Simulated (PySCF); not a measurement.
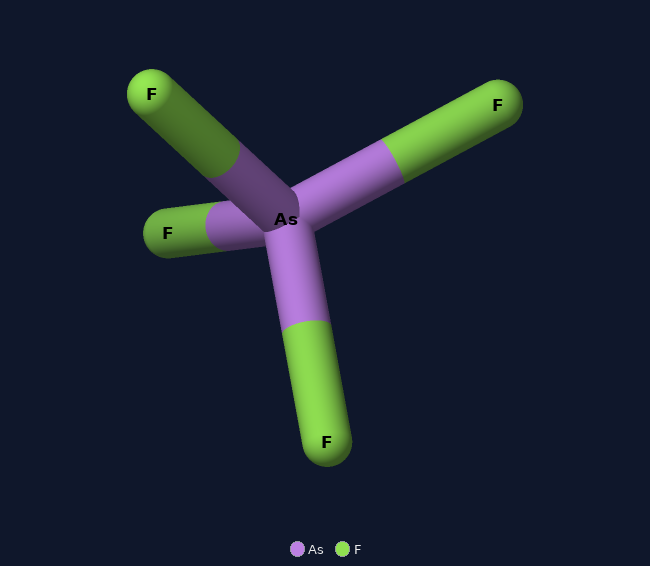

State: charge +1, singlet. The geometry was computed by an optimisation with PBE0/def2-SVP. Properties computed with RKS-based PBE0, As def2-SVP, F def2-SVP; non-relativistic; density fitting (PySCF 2.14.0).

Computed properties:

The species is AsF₄⁺.
- HOMO energy (Kohn–Sham orbital): −20.58 eV
- LUMO energy (Kohn–Sham orbital): −10.49 eV
- HOMO–LUMO gap: 10.09 eV
- mean static polarisability: 19.8 bohr³

Run time: the PySCF run behind this (5 atoms in its input) took 25 s of wall time on 2 threads of Arm Neoverse N1. The host was shared with other jobs.
